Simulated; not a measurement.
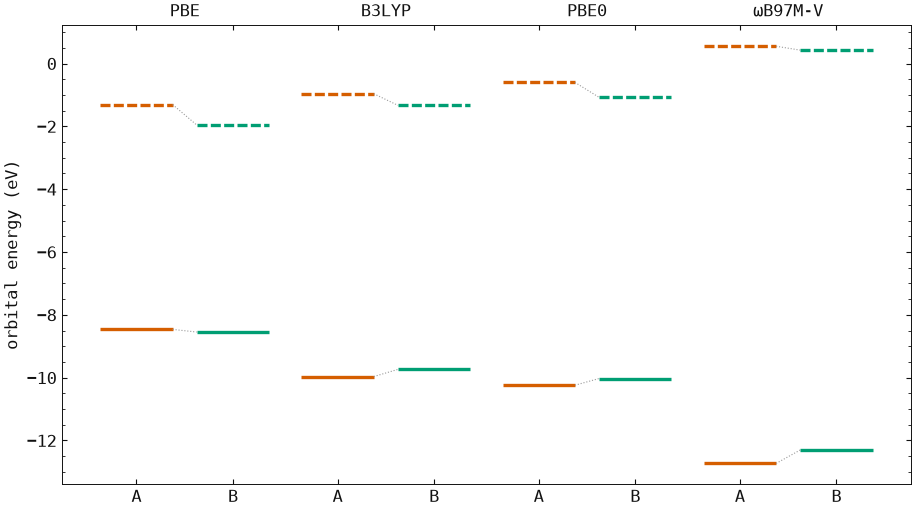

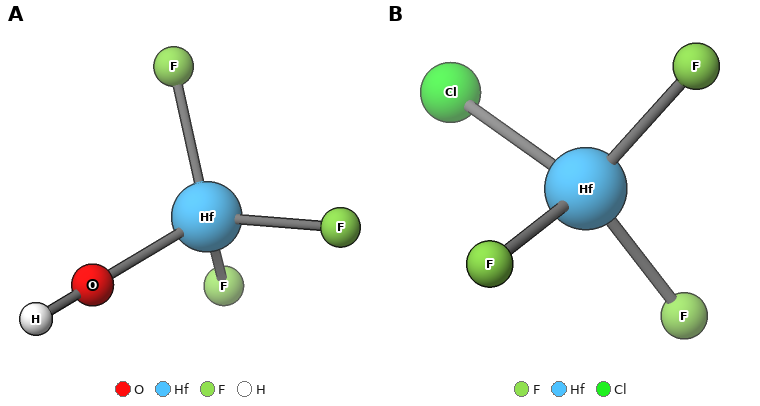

One change: A, HfHOF₃ (SMILES [OH][Hf]([F])([F])[F]), becomes B, HfClF₃ (SMILES [F][Hf]([F])([F])[Cl]). OH on Hf is replaced by Cl. HOMO (solid) and LUMO (dashed) computed in def2-TZVPP at PBE0-D4/def2-TZVP geometries, both minima by their frequencies, gas phase. Empty levels above zero depend strongly on the basis.

What does the change do to HOMO and LUMO?

Answer. PBE: the HOMO falls by 0.09 eV, the LUMO falls by 0.65 eV, and the separation goes from 7.16 to 6.59 eV. B3LYP: the HOMO rises by 0.23 eV, the LUMO falls by 0.37 eV, and the separation goes from 9.00 to 8.41 eV. PBE0: the HOMO rises by 0.21 eV, the LUMO falls by 0.48 eV, and the separation goes from 9.64 to 8.95 eV. ωB97M-V: the HOMO rises by 0.43 eV, the LUMO falls by 0.12 eV, and the separation goes from 13.28 to 12.73 eV.

Do the functionals agree on the effect?

Answer. Not on every direction; the HOMO shift lies between −0.09 and 0.43 eV and the LUMO shift between −0.65 and −0.12 eV, while the separations themselves differ by up to 6.1 eV between functionals.

Caveats: core potentials past krypton; spin-orbit coupling is left out, and with Hf it can shift these values.
